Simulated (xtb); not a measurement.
# Si2H6SO (SMILES O[SiH2]S[SiH3]): levels of theory compared

Aim: a comparison of 3 runs (GFN-FF, GFN0-xTB, GFN1-xTB) of Si2H6SO. 

The results are computed with xtb 6.7.1.

3 further runs of the same task are left out: 3 set aside as unsound or not needed.

### 1 The system as given

Si2H6SO has 10 atoms, charge 0, and is taken as a singlet. SMILES: `O[SiH2]S[SiH3]`. The coordinates come from a PBE0-D4/def2-TZVP relaxation. This is one conformer, not always the lowest.

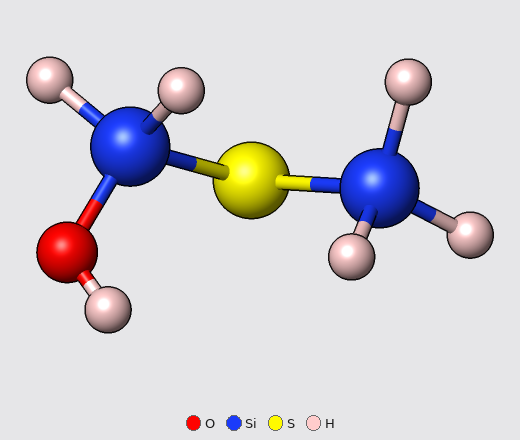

The structure, seen from a chosen angle (oxygen red, silicon blue, sulfur yellow, hydrogen pink).

### 2 Energy and gradient at GFN-FF (run 1)

Input file .CHRG:

```
0
```

Input file .UHF:

```
0
```

Input file struc.xyz:

```xyz
10

O     -0.78770     1.82740    -1.31010
Si     0.44540     0.75620    -1.16960
S     -0.21860    -1.25650    -0.89200
Si    -0.10730    -1.27260     1.24150
H     -1.45270     1.84180    -0.61990
H      1.32180     1.09110    -0.01490
H      1.17730     0.82570    -2.45000
H     -0.77570    -0.07090     1.80940
H      1.29880    -1.30120     1.71380
H     -0.81820    -2.49230     1.69480
```

Run with:

```sh
$ xtb struc.xyz --grad --gff > xtb.out 2> xtb.err
```

Standard output:

```text
* xtb version 6.7.1
[...]
         ::                     SUMMARY                     ::
         :::::::::::::::::::::::::::::::::::::::::::::::::::::
         :: total energy              -0.940719637236 Eh    ::
         :: gradient norm              0.034805085215 Eh/a0 ::
         ::.................................................::
         :: bond energy               -0.943424632669 Eh    ::
         :: angle energy               0.029075561957 Eh    ::
         :: torsion energy             0.000081494766 Eh    ::
         :: repulsion energy           0.051146158153 Eh    ::
         :: electrostat energy        -0.071912860041 Eh    ::
         :: dispersion energy         -0.005436107691 Eh    ::
         :: HB energy                 -0.000004521004 Eh    ::
         :: XB energy                  0.000000000000 Eh    ::
         :: bonded atm energy         -0.000244730706 Eh    ::
         :: external energy            0.000000000000 Eh    ::
         :: add. restraining           0.000000000000 Eh    ::
         :: total charge              -0.000000000000 e     ::
[...]
molecular dipole:
                 x           y           z       tot (Debye)
 q only:        0.278      -0.276       0.811       2.289
           -------------------------------------------------
          | TOTAL ENERGY               -0.940719637236 Eh   |
          | GRADIENT NORM               0.034805085215 Eh/α |
           -------------------------------------------------
########################################################################
[WARNING] Runtime exception occurred
-1- gfnff_setup: Could not read topology file.
########################################################################
[...]
```

Standard error:

```text
normal termination of xtb
```

Run time: 0.03 s. Hardware: 1 thread of AMD EPYC 7R43 (Zen 3), shared host.

### 3 Energy and gradient at GFN0-xTB (run 2)

Input file geom.xyz:

```xyz
10
H6OSSi2
O     -0.78770000     1.82740000    -1.31010000
Si     0.44540000     0.75620000    -1.16960000
S     -0.21860000    -1.25650000    -0.89200000
Si    -0.10730000    -1.27260000     1.24150000
H     -1.45270000     1.84180000    -0.61990000
H      1.32180000     1.09110000    -0.01490000
H      1.17730000     0.82570000    -2.45000000
H     -0.77570000    -0.07090000     1.80940000
H      1.29880000    -1.30120000     1.71380000
H     -0.81820000    -2.49230000     1.69480000
```

Run with:

```sh
$ xtb geom.xyz --gfn0 --chrg 0 --grad > out.txt 2> xtb.err
```

Standard output:

```text
* xtb version 6.7.1
[...]
[WARNING] Please study the warnings concerning your input carefully
-1- prog_main_parseArguments: The use of '--gfn0' is discouraged, please use '--gfn 0' next time
########################################################################
[...]
          :  # basis functions                  46          :
[...]
          :  # electrons                        26          :
[...]
 Zeroth order Hamiltonian       ...        0 min,  0.000 sec (  9.503%)
[...]
         ::                     SUMMARY                     ::
         :::::::::::::::::::::::::::::::::::::::::::::::::::::
         :: total energy             -13.626036618680 Eh    ::
         :: gradient norm              0.031742805110 Eh/a0 ::
         :: HOMO-LUMO gap              4.901325866945 eV    ::
         ::.................................................::
         :: H0 energy                -13.607246655608 Eh    ::
         :: repulsion energy           0.099016147788 Eh    ::
         :: electrostat energy        -0.115044439561 Eh    ::
         :: -> Gsolv                   0.000000000000 Eh    ::
         ::    -> Gsasa                0.000000000000 Eh    ::
         ::    -> Gshift               0.000000000000 Eh    ::
         :: dispersion energy         -0.002761671299 Eh    ::
         :: short-range corr.          0.000000000000 Eh    ::
         :: add. restraining           0.000000000000 Eh    ::
         :: total charge              -0.000000000000 e     ::
         :::::::::::::::::::::::::::::::::::::::::::::::::::::
[...]
        13        2.0000           -0.4237627             -11.5312 (HOMO)
        14                         -0.2436423              -6.6298 (LUMO)
[...]
     #   Z          covCN         q      C6AA      α(0)
     1   8 O        1.575    -0.714    27.925     7.144
     2  14 Si       3.526     0.601   136.023    21.723
     3  16 S        1.752    -0.251   149.115    20.590
     4  14 Si       3.662     0.457   139.038    21.812
     5   1 H        0.810     0.333     0.628     1.244
     6   1 H        0.911    -0.098     5.493     3.666
     7   1 H        0.915    -0.056     4.251     3.225
     8   1 H        0.911    -0.096     5.445     3.650
     9   1 H        0.912    -0.093     5.324     3.609
    10   1 H        0.912    -0.083     5.000     3.497
[...]
          | TOTAL ENERGY              -13.626036618680 Eh   |
          | GRADIENT NORM               0.031742805110 Eh/α |
          | HOMO-LUMO GAP               4.901325866945 eV   |
           -------------------------------------------------
[...]
```

Standard error:

```text
normal termination of xtb
```

Run time: 0.046 s. Hardware: 1 thread of AMD EPYC 7R43 (Zen 3), shared host.

### 4 Energy and forces at GFN1-xTB (run 3)

Input file start.xyz:

```xyz
10

O     -0.787700     1.827400    -1.310100
Si     0.445400     0.756200    -1.169600
S     -0.218600    -1.256500    -0.892000
Si    -0.107300    -1.272600     1.241500
H     -1.452700     1.841800    -0.619900
H      1.321800     1.091100    -0.014900
H      1.177300     0.825700    -2.450000
H     -0.775700    -0.070900     1.809400
H      1.298800    -1.301200     1.713800
H     -0.818200    -2.492300     1.694800
```

Run with:

```sh
$ xtb start.xyz --gfn 1 --grad --json -P 1 | tee run.log
```

Standard output:

```text
* xtb version 6.7.1
[...]
          :  # basis functions                  46          :
[...]
          :  # electrons                        26          :
[...]
          :  Hamiltonian                  GFN1-xTB          :
[...]
          :  net charge                          0          :
          :  unpaired electrons                  0          :
[...]
   *** convergence criteria satisfied after 11 iterations ***
[...]
         ::                     SUMMARY                     ::
         :::::::::::::::::::::::::::::::::::::::::::::::::::::
         :: total energy             -15.521995343497 Eh    ::
         :: gradient norm              0.041523784855 Eh/a0 ::
         :: HOMO-LUMO gap              6.088008006853 eV    ::
         ::.................................................::
         :: SCC energy               -15.611863966643 Eh    ::
         :: -> electrostatic           0.040947776556 Eh    ::
         :: repulsion energy           0.093820102442 Eh    ::
         :: dispersion energy         -0.003951479295 Eh    ::
         :: halogen bond corr.         0.000000000000 Eh    ::
         :: add. restraining           0.000000000000 Eh    ::
         :: total charge               0.000000000000 e     ::
         :::::::::::::::::::::::::::::::::::::::::::::::::::::
[...]
        13        2.0000           -0.4244190             -11.5490 (HOMO)
        14                         -0.2006888              -5.4610 (LUMO)
[...]
     #   Z sym  total        # sym  WBO       # sym  WBO       # sym  WBO
 ---------------------------------------------------------------------------
     1   8 O    2.244 --     2 Si   1.374     5 H    0.825
     2  14 Si   4.596 --     1 O    1.374     3 S    1.147     7 H    0.932
                             6 H    0.913     4 Si   0.177
     3  16 S    2.555 --     4 Si   1.293     2 Si   1.147
     4  14 Si   4.294 --     3 S    1.293    10 H    0.931     9 H    0.931
                             8 H    0.927     2 Si   0.177
     5   1 H    0.870 --     1 O    0.825
     6   1 H    0.990 --     2 Si   0.913
     7   1 H    0.992 --     2 Si   0.932
     8   1 H    0.987 --     4 Si   0.927
     9   1 H    0.989 --     4 Si   0.931
    10   1 H    0.990 --     4 Si   0.931
 ---------------------------------------------------------------------------
[...]
          | TOTAL ENERGY              -15.521995343497 Eh   |
          | GRADIENT NORM               0.041523784855 Eh/α |
          | HOMO-LUMO GAP               6.088008006853 eV   |
           -------------------------------------------------
[...]
```

Standard error:

```text
normal termination of xtb
```

It took 0.051 s on 1 thread of AMD EPYC 7R43 (Zen 3), shared host.

### 5 Overview of the runs

```csv
run,level,energy (Eh),dipole moment (D),dispersion energy (kJ/mol),largest force (eV/Å),wall time
1,GFN-FF,-0.940720,2.29,-14.27,0.948,0.03 s
2,GFN0-xTB,-13.626037,2.60,-7.25,0.890,0.046 s
3,GFN1-xTB,-15.521995,2.11,-10.37,0.971,0.051 s
```

### 6 What came out

| quantity | value |
| --- | --- |
| run 3: total energy | -15.52200 Eh |
| run 3: dipole moment | 2.11 D |
| run 3: HOMO energy | -11.55 eV |
| run 3: LUMO energy | -5.46 eV |
| run 3: HOMO–LUMO gap | 6.09 eV |
| run 3: dispersion energy | -10.37 kJ/mol |
| run 3: largest force on an atom | 0.971 eV/Å |

What this shows: The dipole moment (its size) runs from 2.11 D (GFN1-xTB) to 2.60 D (GFN0-xTB). Force-field and semi-empirical energies have zeros of their own, so their totals don't compare. All runs together took 0.13 s, the longest 0.051 s.
